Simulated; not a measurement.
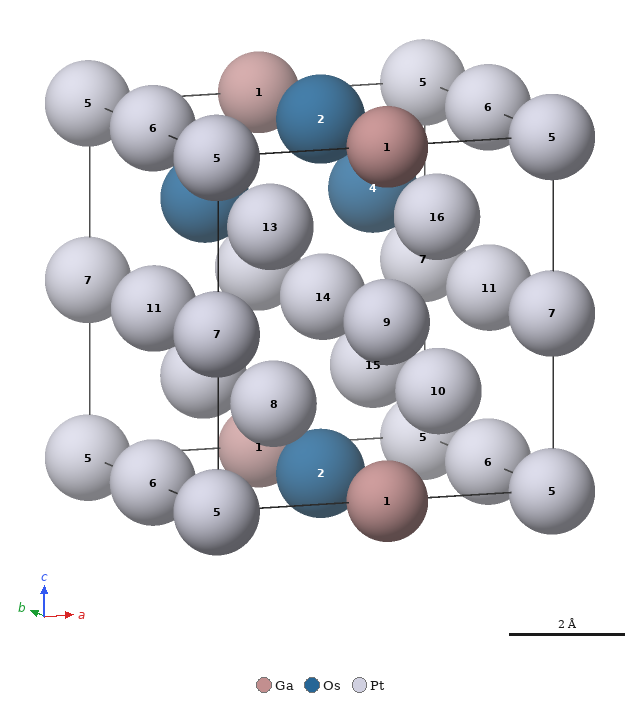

Fig. 1: The structure as given in the input (spheres-only view of the cell of the calculation, seen slightly off an axis; atoms are numbered from 1 in the order of the input). An atom can appear more than once, as a periodic image.

# Geometry relaxation of GaOs₃Pt₁₂ (part 1 of 3)

System: GaOs₃Pt₁₂ (16 atoms in the cell).
Method: DFT PBE, scalar-relativistic, plane waves, PAW, no spin polarisation.

The structure was built on a prototype by a generator; it need not be a known phase. It belongs to a series of runs on one base structure; here: elements placed on the bcc lattice at random. Figures and captions count atoms from 1; the log counts them from 0 in places.

**Input**
```yaml
crystal:
  lattice:
    - [6.29203664, 0.0, 0.0]
    - [0.0, 6.29203664, 0.0]
    - [0.0, 0.0, 6.29203664]
  atoms:
    - { symbol: Ga, position: [0.5039475049, 0.9978109225, 0.9977572537] }
    - { symbol: Os, position: [0.4975612985, 0.4993131158, 0.999364092] }
    - { symbol: Os, position: [0.2490066844, 0.7516968995, 0.7519478315] }
    - { symbol: Os, position: [0.7506304541, 0.7547433855, 0.7501005354] }
    - { symbol: Pt, position: [0.9947725045, 0.9979653568, 0.9964827897] }
    - { symbol: Pt, position: [0.9976794049, 0.5005142838, 0.002791931] }
    - { symbol: Pt, position: [0.9979693046, 0.0061218883, 0.4970534112] }
    - { symbol: Pt, position: [0.2602743812, 0.2479915173, 0.2486852842] }
    - { symbol: Pt, position: [0.5022684943, 0.9986804867, 0.5033205852] }
    - { symbol: Pt, position: [0.7544027129, 0.2534824763, 0.2544639751] }
    - { symbol: Pt, position: [0.0008426084, 0.5000859291, 0.4939351726] }
    - { symbol: Pt, position: [0.2458635018, 0.7550703311, 0.2510893014] }
    - { symbol: Pt, position: [0.2509190791, 0.2480876951, 0.7484750664] }
    - { symbol: Pt, position: [0.5044967809, 0.4995267975, 0.4976490175] }
    - { symbol: Pt, position: [0.7512436277, 0.7535541972, 0.2521224124] }
    - { symbol: Pt, position: [0.7477264237, 0.2474125187, 0.7476008796] }
  symmetry: { detect: false }
basis:
  ecutwfc: 420
kpoints:
  mp_grid: { grid: [2, 2, 2], shift: [0.5, 0.5, 0.5] }
hamiltonian:
  xc: pbe
scf:
  occupations: { method: gaussian, width: 0.1 }
  lower_state_search: "off"
output:
  forces: true
  stress: true
  eigenvalues: true
relax:
  adjacent_minimum: "off"
  f_tol: 0.04
  max_steps: 50
  cell: { stress_tol: 0.3 }
```

Launch command:
```bash
dft run input.yaml --threads 4 --pin off --max-ram 9216MiB --backend cpu --events-out ev --progress --plain --runs-dir out
```

**What the program printed**
```
Engine: dft, x86_64-unknown-linux-gnu
Pseudopotentials: kind: paw
Pseudopotential: Ga, paw, valence charge 13, recommended cutoff 420 eV (normal), Ga.paw
Pseudopotential: Os, paw, valence charge 16, recommended cutoff 420 eV (normal), Os.paw
Pseudopotential: Pt, paw, valence charge 18, recommended cutoff 420 eV (normal), Pt.paw
Functional definition: PBE
  parameter kappa = 0.804
  parameter beta = 0.06672455060314922
  exchange = pbe_x(kappa = kappa, mu = beta*pi^2/3)
  correlation = pbe_c(beta = beta)
Crystal: 16 atoms, lattice volume = 249.100 Å³
Basis set: ecut = 420 eV, 4945 PW (Γ), exchange–correlation on 90×90×90 points (8 copies of the dense FFT grid, shifted against one another)
Bands: 167, of which v1, the nominal top of the filled ones, is band 139 counted from 1 (138 counted from 0)
Symmetry: 1 space group operations
k-points: 4 of 8 (time reversal used)
Non-local potential: Ga, projectors of the file, l = 0: 2, l = 1: 2, l = 2: 3, l = 3: 1
Non-local potential: Os, projectors of the file, l = 0: 3, l = 1: 2, l = 2: 2, l = 3: 1
Non-local potential: Pt, projectors of the file, l = 0: 3, l = 1: 2, l = 2: 2, l = 3: 1
PAW form: soft (Blöchl's): semilocal exchange-correlation on the pseudo side does not see the compensation charge
PAW one-centre angular grid: Ga, 590 points (default); XC on 64 Gauss nodes
PAW one-centre angular grid: Os, 590 points (default); XC on 64 Gauss nodes
PAW one-centre angular grid: Pt, 590 points (default); XC on 64 Gauss nodes
Initial density: superposition of atomic densities (neutral atoms: chi_scale 0, normalization atom), corrected by the library's trained network
Initial wavefunctions: pseudopotential atomic-orbital guess
Functional: x = pbe(κ = 0.804, μ = 0.2195149727645171), c = pbe(β = 0.06672455060314922)
SCF iter   1: F=—  HF=-188209.483578 eV  |F-HF|=—  |Δ(HF+E_count)|=         —  Δρ=1.19e-2  dr2=6.60e-1  ethr=1.77e-3  ⟨swp⟩=5.0  Hψ=2144  notcnv=0  defer=39
preconditioner: auto → Kerker (q_TF=auto, 2.777 Å⁻¹)  [metal: Δε(μ)=0.014 eV  Ē_g=8.247 eV  σ=0.100 eV  W_gap=0.08  n_scr=80 (ndim 8)  ℏωp=29.5 eV  f_vac=0.000  D(μ)=18.24/eV (n_scr^D=202)]
SCF iter   2: F=—  HF=-188209.452632 eV  |F-HF|=—  |Δ(HF+E_count)|=   3.09e-2  Δρ=5.96e-3  dr2=2.02e-1  ethr=2.38e-4  ⟨swp⟩=1.0  Hψ=772  notcnv=0  defer=48
SCF iter   3: F=—  HF=-188209.438203 eV  |F-HF|=—  |Δ(HF+E_count)|=   1.44e-2  Δρ=1.05e-3  dr2=5.62e-3  ethr=7.29e-5  ⟨swp⟩=1.5  Hψ=600  notcnv=0  defer=48
SCF iter   4: F=—  HF=-188209.437526 eV  |F-HF|=—  |Δ(HF+E_count)|=   6.77e-4  Δρ=3.88e-4  dr2=8.94e-4  ethr=2.03e-6  ⟨swp⟩=2.0  Hψ=950  notcnv=0  defer=48
SCF iter   5: F=—  HF=-188209.437394 eV  |F-HF|=—  |Δ(HF+E_count)|=   1.32e-4  Δρ=1.56e-4  dr2=1.19e-4  ethr=3.23e-7  ⟨swp⟩=2.0  Hψ=616  notcnv=0  defer=48
SCF iter   6: F=—  HF=-188209.437384 eV  |F-HF|=—  |Δ(HF+E_count)|=   9.83e-6  Δρ=7.80e-5  dr2=1.47e-5  ethr=4.31e-8  ⟨swp⟩=2.0  Hψ=907  notcnv=0  defer=48
SCF iter   7: F=—  HF=-188209.437083 eV  |F-HF|=—  |Δ(HF+E_count)|=   3.01e-4  Δρ=2.66e-5  dr2=2.67e-6  ethr=5.31e-9  ⟨swp⟩=2.0  Hψ=852  notcnv=0  defer=48
SCF iter   8: F=—  HF=-188209.437082 eV  |F-HF|=—  |Δ(HF+E_count)|=   1.46e-7  Δρ=8.49e-6  dr2=2.46e-7  ethr=9.65e-10  ⟨swp⟩=2.0  Hψ=878  notcnv=0  defer=48
SCF iter   9: F=-188209.437082 eV  HF=-188209.437082 eV  |F-HF|=1.15e-8  |Δ(HF+E_count)|=   2.70e-8  Δρ=2.20e-6  dr2=1.69e-8  ethr=3.61e-11  ⟨swp⟩=8.0  Hψ=2538  notcnv=0
SCF 1 converged in 9 iterations: F = -188209.437082 eV  dr2 = 1.69e-8
  greatest PAW one-centre occupation: 1.000 electrons in one spin orbital (limit 2), on the Pt atom at site 8 (counted from 0), in its partial waves of l = 0
relax step   1: F+E_penalty+E_count = -188209.43708241 eV  Δ(F+E_penalty+E_count) = +0.000e0 eV  max|allowed force component| = 1.353e0 eV/Å  Δτ_max = 0.0000 Å  P = +0.036 GPa  Ω = 249.100 Å³  (9 SCF iters, dr2 threshold 1.00e-7 eV, accepted)
Crystal: 16 atoms, lattice volume = 247.752 Å³
Basis set: ecut = 420 eV, 4857 PW (Γ), exchange–correlation on 90×90×90 points (8 copies of the dense FFT grid, shifted against one another)
Initial density: handed on by an earlier stage of this run
Initial wavefunctions: those handed on with the density
iter 1 solved again at ethr=2.03e-4 eV; its pass at ethr=3.10e-3 eV (dr2=5.62e-1 eV) is discarded
SCF iter   1: F=—  HF=-188210.210365 eV  |F-HF|=—  |Δ(HF+E_count)|=         —  Δρ=1.98e-2  dr2=5.61e-1  ethr=2.03e-4  ⟨swp⟩=2.0  Hψ=2796  notcnv=0
preconditioner: auto → Kerker (q_TF=auto, 2.780 Å⁻¹)  [metal: Δε(μ)=0.008 eV  Ē_g=8.326 eV  σ=0.100 eV  W_gap=0.05  n_scr=80 (ndim 8)  ℏωp=29.6 eV  f_vac=0.000  D(μ)=15.59/eV (n_scr^D=170)]
SCF iter   2: F=—  HF=-188210.156623 eV  |F-HF|=—  |Δ(HF+E_count)|=   5.37e-2  Δρ=1.09e-2  dr2=1.82e-1  ethr=2.02e-4  ⟨swp⟩=1.0  Hψ=668  notcnv=0
SCF iter   3: F=—  HF=-188210.129965 eV  |F-HF|=—  |Δ(HF+E_count)|=   2.67e-2  Δρ=1.13e-3  dr2=5.57e-3  ethr=6.58e-5  ⟨swp⟩=2.5  Hψ=960  notcnv=0
SCF iter   4: F=—  HF=-188210.129761 eV  |F-HF|=—  |Δ(HF+E_count)|=   2.04e-4  Δρ=6.21e-4  dr2=8.94e-4  ethr=2.01e-6  ⟨swp⟩=2.0  Hψ=878  notcnv=0
SCF iter   5: F=—  HF=-188210.128521 eV  |F-HF|=—  |Δ(HF+E_count)|=   1.24e-3  Δρ=2.38e-4  dr2=3.71e-4  ethr=3.23e-7  ⟨swp⟩=3.0  Hψ=925  notcnv=0
SCF iter   6: F=—  HF=-188210.128457 eV  |F-HF|=—  |Δ(HF+E_count)|=   6.45e-5  Δρ=7.25e-5  dr2=3.04e-5  ethr=1.34e-7  ⟨swp⟩=3.0  Hψ=1053  notcnv=0
SCF iter   7: F=—  HF=-188210.128451 eV  |F-HF|=—  |Δ(HF+E_count)|=   5.62e-6  Δρ=1.93e-5  dr2=2.01e-6  ethr=1.10e-8  ⟨swp⟩=2.5  Hψ=1120  notcnv=0
SCF iter   8: F=-188210.128450 eV  HF=-188210.128451 eV  |F-HF|=1.18e-7  |Δ(HF+E_count)|=   3.05e-7  Δρ=5.96e-6  dr2=1.58e-7  ethr=5.78e-10  ⟨swp⟩=5.8  Hψ=2460  notcnv=0
SCF 2 converged in 8 iterations: F = -188210.128450 eV  dr2 = 1.58e-7
  greatest PAW one-centre occupation: 1.000 electrons in one spin orbital (limit 2), on the Pt atom at site 5 (counted from 0), in its partial waves of l = 0
relax step   2: F+E_penalty+E_count = -188210.12845047 eV  Δ(F+E_penalty+E_count) = -6.914e-1 eV  max|allowed force component| = 8.703e-1 eV/Å  Δτ_max = 0.1953 Å  P = +2.920 GPa  Ω = 247.752 Å³  energy of the carried Pulay correction = +6.060e-4 eV  (8 SCF iters, dr2 threshold 1.60e-6 eV, accepted)
[... from here on the SCF iterations and repeated set-up lines of each step are left out, up to the last step ...]
SCF 3 converged in 7 iterations: F = -188210.574473 eV  dr2 = 1.36e-6
relax step   3: F+E_penalty+E_count = -188210.57447348 eV  Δ(F+E_penalty+E_count) = -4.460e-1 eV  max|allowed force component| = 3.881e-1 eV/Å  Δτ_max = 0.0519 Å  P = -1.479 GPa  Ω = 251.267 Å³  energy of the carried Pulay correction = -9.670e-4 eV  (7 SCF iters, dr2 threshold 1.60e-6 eV, accepted)
SCF 4 converged in 8 iterations: F = -188211.255645 eV  dr2 = 1.82e-7
relax step   4: F+E_penalty+E_count = -188211.25564458 eV  Δ(F+E_penalty+E_count) = -6.812e-1 eV  max|allowed force component| = 6.911e-1 eV/Å  Δτ_max = 0.0710 Å  P = -1.443 GPa  Ω = 250.749 Å³  energy of the carried Pulay correction = -7.369e-4 eV  (8 SCF iters, dr2 threshold 1.60e-6 eV, accepted)
SCF 5 converged in 8 iterations: F = -188211.399353 eV  dr2 = 2.78e-7
relax step   5: F+E_penalty+E_count = -188211.39935303 eV  Δ(F+E_penalty+E_count) = -1.437e-1 eV  max|allowed force component| = 5.360e-1 eV/Å  Δτ_max = 0.0778 Å  P = +0.284 GPa  Ω = 248.323 Å³  energy of the carried Pulay correction = +3.488e-4 eV  (8 SCF iters, dr2 threshold 1.60e-6 eV, accepted)
SCF 6 converged in 7 iterations: F = -188211.754665 eV  dr2 = 6.58e-7
relax step   6: F+E_penalty+E_count = -188211.75466535 eV  Δ(F+E_penalty+E_count) = -3.553e-1 eV  max|allowed force component| = 3.743e-1 eV/Å  Δτ_max = 0.0317 Å  P = +0.014 GPa  Ω = 247.468 Å³  energy of the carried Pulay correction = +7.338e-4 eV  (7 SCF iters, dr2 threshold 1.60e-6 eV, accepted)
SCF 7 converged in 8 iterations: F = -188212.084449 eV  dr2 = 3.21e-7
relax step   7: F+E_penalty+E_count = -188212.08444924 eV  Δ(F+E_penalty+E_count) = -3.298e-1 eV  max|allowed force component| = 3.623e-1 eV/Å  Δτ_max = 0.0438 Å  P = +0.223 GPa  Ω = 245.919 Å³  energy of the carried Pulay correction = +1.435e-3 eV  (8 SCF iters, dr2 threshold 1.60e-6 eV, accepted)
SCF 8 converged in 7 iterations: F = -188212.088218 eV  dr2 = 1.01e-6
relax step   8: F+E_penalty+E_count = -188212.08821778 eV  Δ(F+E_penalty+E_count) = -3.769e-3 eV  max|allowed force component| = 3.693e-1 eV/Å  Δτ_max = 0.0396 Å  P = -2.793 GPa  Ω = 247.685 Å³  energy of the carried Pulay correction = +6.359e-4 eV  (7 SCF iters, dr2 threshold 1.60e-6 eV, accepted)
SCF 9 converged in 8 iterations: F = -188212.145369 eV  dr2 = 2.50e-7
relax step   9: F+E_penalty+E_count = -188212.14536902 eV  Δ(F+E_penalty+E_count) = -5.715e-2 eV  max|allowed force component| = 5.121e-1 eV/Å  Δτ_max = 0.2000 Å  P = +1.438 GPa  Ω = 244.584 Å³  energy of the carried Pulay correction = +2.043e-3 eV  (8 SCF iters, dr2 threshold 1.60e-6 eV, accepted)
SCF 10 converged in 8 iterations: F = -188212.326636 eV  dr2 = 6.27e-7
relax step  10: F+E_penalty+E_count = -188212.32663559 eV  Δ(F+E_penalty+E_count) = -1.813e-1 eV  max|allowed force component| = 6.132e-1 eV/Å  Δτ_max = 0.1740 Å  P = +1.112 GPa  Ω = 245.922 Å³  energy of the carried Pulay correction = +1.433e-3 eV  (8 SCF iters, dr2 threshold 1.60e-6 eV, accepted)
SCF 11 converged in 7 iterations: F = -188212.270976 eV  dr2 = 9.39e-7
relax step  11: F+E_penalty+E_count = -188212.27097607 eV  Δ(F+E_penalty+E_count) = +5.566e-2 eV  max|allowed force component| = 9.816e-1 eV/Å  Δτ_max = 0.0978 Å  P = -0.893 GPa  Ω = 247.021 Å³  energy of the carried Pulay correction = +9.359e-4 eV  (7 SCF iters, dr2 threshold 1.60e-6 eV, rejected (line search))
SCF 12 converged in 9 iterations: F = -188212.409545 eV  dr2 = 2.21e-9
relax step  12: F+E_penalty+E_count = -188212.40954451 eV  Δ(F+E_penalty+E_count) = -8.291e-2 eV  max|allowed force component| = 3.110e-1 eV/Å  Δτ_max = 0.0485 Å  P = -0.284 GPa  Ω = 247.256 Å³  energy of the carried Pulay correction = +8.297e-4 eV  (9 SCF iters, accepted)
SCF 13 converged in 6 iterations: F = -188212.423706 eV  dr2 = 1.29e-6
relax step  13: F+E_penalty+E_count = -188212.42370647 eV  Δ(F+E_penalty+E_count) = -1.416e-2 eV  max|allowed force component| = 1.135e-1 eV/Å  Δτ_max = 0.0188 Å  P = -0.098 GPa  Ω = 246.902 Å³  energy of the carried Pulay correction = +9.897e-4 eV  (6 SCF iters, dr2 threshold 1.60e-6 eV, accepted)
SCF 14 converged in 7 iterations: F = -188212.421844 eV  dr2 = 5.97e-8
relax step  14: F+E_penalty+E_count = -188212.42184353 eV  Δ(F+E_penalty+E_count) = +1.863e-3 eV  max|allowed force component| = 5.988e-2 eV/Å  Δτ_max = 0.0166 Å  P = -0.228 GPa  Ω = 247.377 Å³  energy of the carried Pulay correction = +7.751e-4 eV  (7 SCF iters, dr2 threshold 8.05e-7 eV, rejected (line search))
SCF 15 converged in 8 iterations: F = -188212.426457 eV  dr2 = 4.14e-9
relax step  15: F+E_penalty+E_count = -188212.42645703 eV  Δ(F+E_penalty+E_count) = -2.751e-3 eV  max|allowed force component| = 3.052e-2 eV/Å  Δτ_max = 0.0143 Å  P = -0.012 GPa  Ω = 246.894 Å³  energy of the carried Pulay correction = +9.931e-4 eV  (8 SCF iters, accepted)
SCF 16 converged in 6 iterations: F = -188212.518084 eV  dr2 = 3.39e-9
relax step  16: F+E_penalty+E_count = -188212.51808427 eV  Δ(F+E_penalty+E_count) = -9.163e-2 eV  max|allowed force component| = 3.106e-2 eV/Å  Δτ_max = 0.0000 Å  P = +0.776 GPa  Ω = 246.894 Å³  stress off target by 2.17e0 GPa  SCF on the basis re-selected at this cell (its energy is not comparable with the rows above)  (6 SCF iters)
SCF 17 converged in 7 iterations: F = -188212.537303 eV  dr2 = 9.86e-8
relax step  17: F+E_penalty+E_count = -188212.53730306 eV  Δ(F+E_penalty+E_count) = -1.922e-2 eV  max|allowed force component| = 7.461e-2 eV/Å  Δτ_max = 0.0151 Å  P = -0.574 GPa  Ω = 248.186 Å³  energy of the carried Pulay correction = -7.302e-4 eV  (7 SCF iters, dr2 threshold 1.60e-6 eV, accepted)
SCF 18 converged in 6 iterations: F = -188212.540055 eV  dr2 = 2.87e-7
relax step  18: F+E_penalty+E_count = -188212.54005463 eV  Δ(F+E_penalty+E_count) = -2.752e-3 eV  max|allowed force component| = 2.179e-2 eV/Å  Δτ_max = 0.0114 Å  P = +0.230 GPa  Ω = 247.303 Å³  energy of the carried Pulay correction = -3.381e-4 eV  (6 SCF iters, dr2 threshold 9.40e-7 eV, accepted)
SCF 19 converged in 6 iterations: F = -188212.540407 eV  dr2 = 6.10e-9
relax step  19: F+E_penalty+E_count = -188212.54040688 eV  Δ(F+E_penalty+E_count) = -3.522e-4 eV  max|allowed force component| = 1.105e-2 eV/Å  Δτ_max = 0.0022 Å  P = -0.002 GPa  Ω = 247.517 Å³  energy of the carried Pulay correction = -4.270e-4 eV  (6 SCF iters, dr2 threshold 2.94e-7 eV, accepted)
iter 1 solved again at ethr=5.56e-8 eV; its pass at ethr=3.10e-3 eV (dr2=1.54e-4 eV) is discarded
SCF iter   1: F=—  HF=-188212.541551 eV  |F-HF|=—  |Δ(HF+E_count)|=         —  Δρ=1.27e-4  dr2=1.44e-6  ethr=5.56e-8  ⟨swp⟩=3.0  Hψ=3769  notcnv=0
preconditioner: auto → Kerker (q_TF=auto, 2.780 Å⁻¹)  [metal: Δε(μ)=0.042 eV  Ē_g=8.397 eV  σ=0.100 eV  W_gap=0.23  n_scr=96 (ndim 8)  ℏωp=29.6 eV  f_vac=0.000  D(μ)=15.92/eV (n_scr^D=156)]
SCF iter   2: F=—  HF=-188212.540653 eV  |F-HF|=—  |Δ(HF+E_count)|=   8.98e-4  Δρ=6.41e-5  dr2=3.52e-7  ethr=5.19e-10  ⟨swp⟩=3.0  Hψ=1302  notcnv=0
iter 3 did not close the SCF: its close was put off for the readings that it lacked (scf_convergence_deferred on its scf_iter line)
SCF iter   3: F=-188212.540675 eV  HF=-188212.540675 eV  |F-HF|=2.31e-8  |Δ(HF+E_count)|=   2.23e-5  Δρ=2.80e-6  dr2=4.89e-9  ethr=1.27e-10  ⟨swp⟩=2.0  Hψ=1224  notcnv=0
iter 4 did not close the SCF: its close was put off for the readings that it lacked (scf_convergence_deferred on its scf_iter line)
SCF iter   4: F=-188212.540675 eV  HF=-188212.540675 eV  |F-HF|=1.22e-9  |Δ(HF+E_count)|=   2.53e-8  Δρ=5.66e-7  dr2=6.41e-10  ethr=1.76e-12  ⟨swp⟩=3.0  Hψ=1132  notcnv=0
iter 5 did not close the SCF: its close was put off for the readings that it lacked (scf_convergence_deferred on its scf_iter line)
SCF iter   5: F=-188212.540675 eV  HF=-188212.540675 eV  |F-HF|=2.04e-10  |Δ(HF+E_count)|=  2.91e-10  Δρ=2.35e-7  dr2=1.69e-10  ethr=1.00e-12  ⟨swp⟩=2.0  Hψ=696  notcnv=0
SCF iter   6: F=-188212.540675 eV  HF=-188212.540675 eV  |F-HF|=2.91e-11  |Δ(HF+E_count)|=  5.82e-11  Δρ=9.73e-8  dr2=5.61e-11  ethr=1.00e-12  ⟨swp⟩=1.0  Hψ=1372  notcnv=0
SCF 20 converged in 6 iterations: F = -188212.540675 eV  dr2 = 5.61e-11
relax step  20: F+E_penalty+E_count = -188212.54067548 eV  Δ(F+E_penalty+E_count) = -2.686e-4 eV  max|allowed force component| = 1.103e-2 eV/Å  Δτ_max = 0.0000 Å  P = -0.003 GPa  Ω = 247.517 Å³  stress off target by 2.76e-2 GPa  SCF on the basis re-selected at this cell (its energy is not comparable with the rows above)  (6 SCF iters)
```

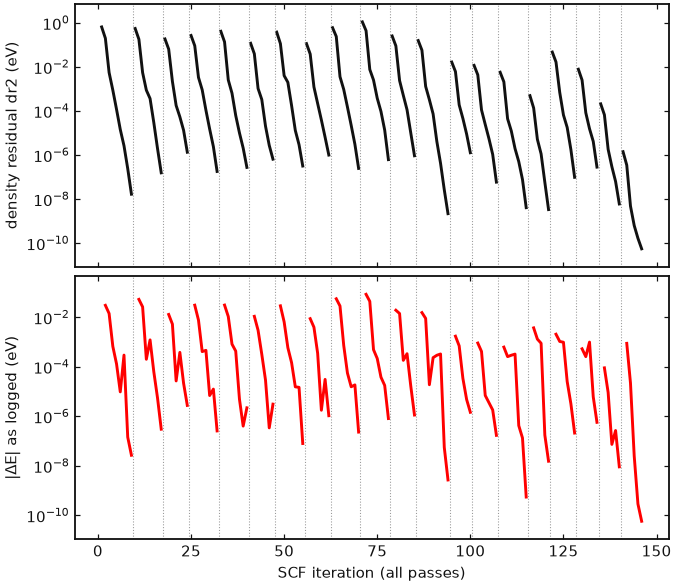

Fig. 2: Convergence of the self-consistent field: density residual dr2 and size of the energy change against the SCF iteration. The dotted lines part the SCF passes of the relaxation: geometry steps, rejected trials and re-solves on a re-selected basis. The 20 passes take 6 to 9 iterations each, 146 in all.

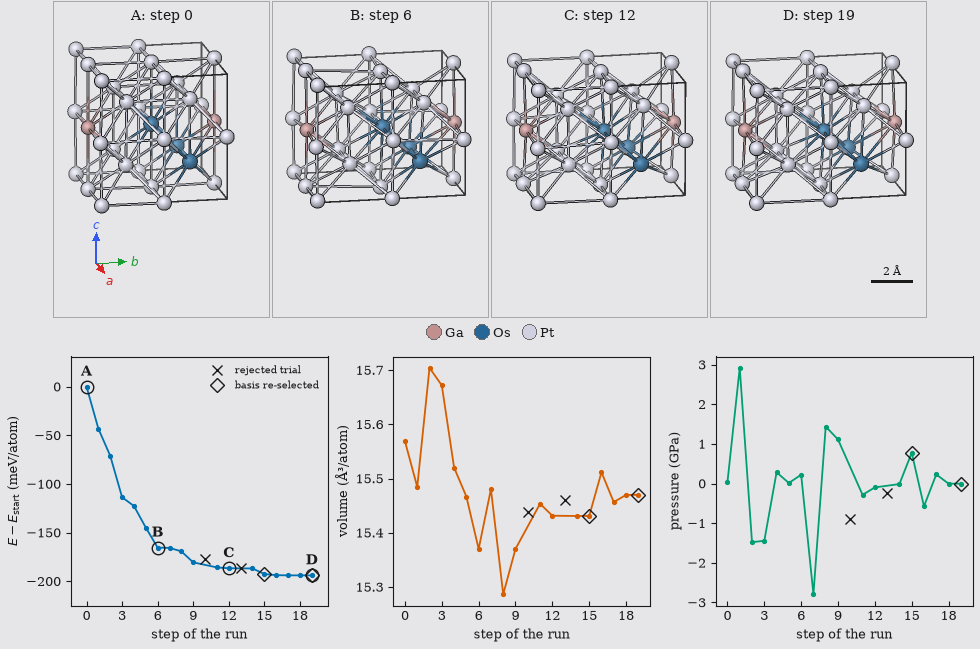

Fig. 3: Frames of the relaxation (ball-and-stick view of the cell of the calculation (origin shifted), seen slightly off an axis) above the curves, on which the letters mark them (the first geometry is step 0 here and step 1 in the log).

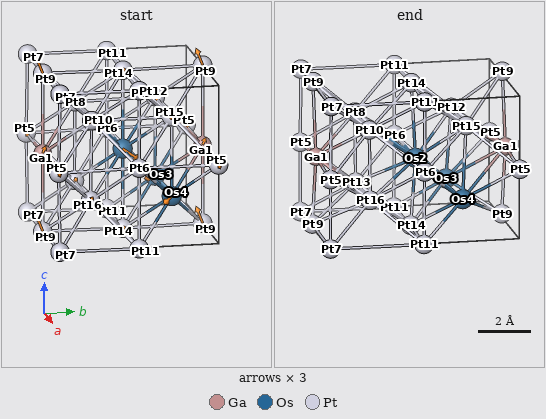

Fig. 4: Before (left) and after (right) the relaxation, at one scale (ball-and-stick view of the cell of the calculation (origin shifted), seen slightly off an axis). The orange arrows give the displacements (without the part carried along by the change of the cell), magnified 3 times. After 17 geometry steps the energy has fallen by 194 meV per atom. Largest force component: 1.4 eV/Å at the start, 0.011 eV/Å at the end. The pressure goes from 0.04 to 0.00 GPa. The line search rejected the trial steps at points 10, 13 (counted from 0) and went back. The basis was re-selected once at an unchanged geometry, which shifts the energy a little without any move. The atom that moves furthest relative to the cell is Os2 (0.28 Å). By element the largest moves are Os 0.28 Å, Pt 0.25 Å, Ga 0.12 Å. Cell: a 6.292 → 5.855 Å (−6.9 %), b 6.292 → 7.452 Å (+18.4 %), c 6.292 → 5.674 Å (−9.8 %), α 90.0° → 89.5°. Volume −0.6 %. Among the contacts that change: Pt9–Pt14 3.152 → 3.879 Å, Pt10–Pt15 3.147 → 3.802 Å, Pt5–Pt6 3.130 → 3.748 Å, Pt8–Pt12 3.192 → 3.804 Å. The space group (tolerance 0.01 Å) goes from P1 (No. 1) to Pm (No. 6). The energy change given includes the shifts at the re-selections in mid-walk, which come without any move. A last SCF at the same geometry on a re-selected plane-wave basis shifts the energy by next to nothing (0.0 meV per atom). (Atoms are counted from 1 in the order of the input.)

Cost: the PBE cell relaxation behind this (16 atoms in its input) took 2.4 min (wall time) on 4 threads of AMD EPYC 7R43 (Zen 3), with a peak memory of 1.2 GiB. The host was shared, so the time is rough. The program was a development build.
